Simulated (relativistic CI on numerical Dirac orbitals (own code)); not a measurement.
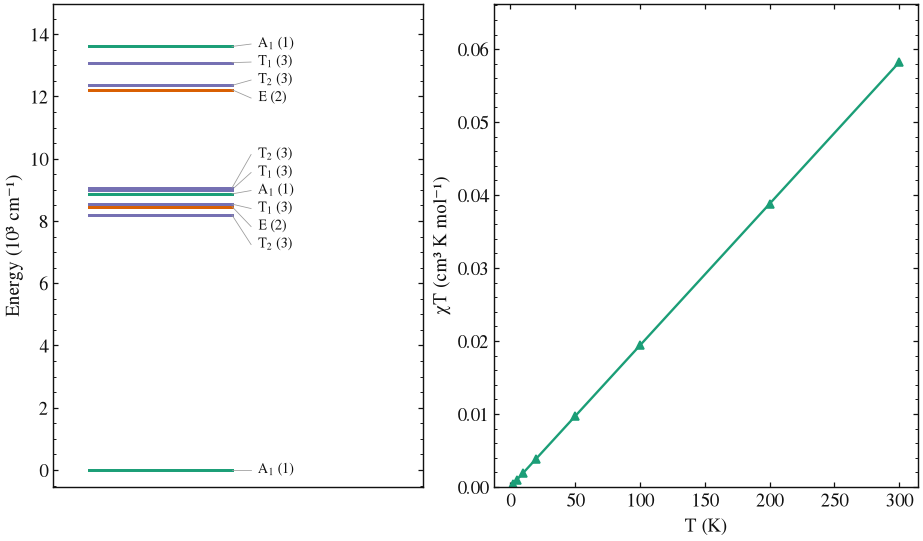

Ni⁴⁺ (3d⁶) in a field of Oh symmetry with 10Dq = 26,450 cm⁻¹. Labels give the double-group representation and, in brackets, the degeneracy; the lowest 11 of 91 levels are drawn. Level of the calculation: Dirac CI, KLI exchange-only orbitals, Breit term, model QED, valence Slater integrals scaled by 0.9 (radial Dirac CI code). One open-shell configuration in a parametric field without covalency; powder susceptibility by Van Vleck's formula.

### What are the ground level and the first gap?

The free ion's lowest level is ⁵D₄. The ground level is A₁, a singlet, with total spin S = 0.04 (from expectation values). The next level lies at 8,190 cm⁻¹ (T₂). The field lowers the ground state by 18,600 cm⁻¹ against the free ion. χT is close to 0 cm³ K mol⁻¹ at 2 K, 0.00970 at 50 K and 0.0582 at 300 K, an effective moment of 0.68 μB at room temperature.
